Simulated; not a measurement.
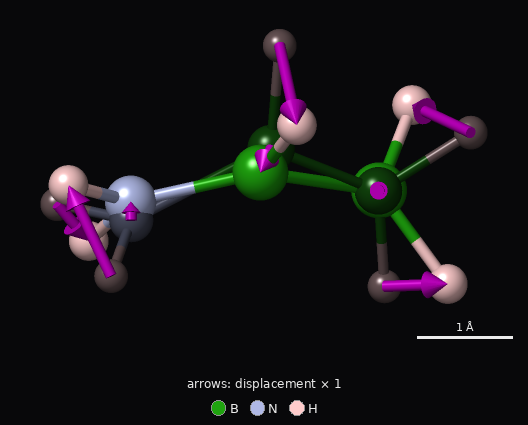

This is a relaxation of B2NH5. The starting structure is drawn faded, the final one solid; purple arrows show the displacements, at their true length. The two geometries are superimposed by the best rigid fit.

A ball-and-stick model, seen at a tilt.

Theory: RKS PBE-D4/def2-SVP. (force threshold 0.03 eV/Å; at most 250 steps)

**Which element moves most?**

Hydrogen: up to 1.15 Å, against 0.36 Å for boron.

**Describe the change and its energy.**

The atom that moves furthest after the best rigid fit is an H atom (1.15 Å). By element the largest moves are H 1.15 Å, B 0.36 Å, N 0.20 Å. Among the contacts that change: B–B 1.391 → 1.670 Å, B–N 1.664 → 1.399 Å, B–H 1.150 → 1.223 Å, B–H 1.210 → 1.234 Å. Bond angles that change, for instance: B–B–H 116.1° → 112.0°, B–B–N 128.9° → 131.9°, H–N–H 115.4° → 112.9°. Among other motions, groups turn about B–B by about 90°, B–N by about 90°. The energy falls by 104.3 kcal/mol in 15 geometry steps. Largest force component: 11 eV/Å at the start, 0.0041 eV/Å at the end.

The run behind this (8 atoms in its input) took 13 s on 2 threads of Arm Neoverse V1. The command was `dft run in.yaml --threads 2 --pin off --events-out ev --progress --plain --max-ram 4352MiB`. The host was shared, and the program was a development build.
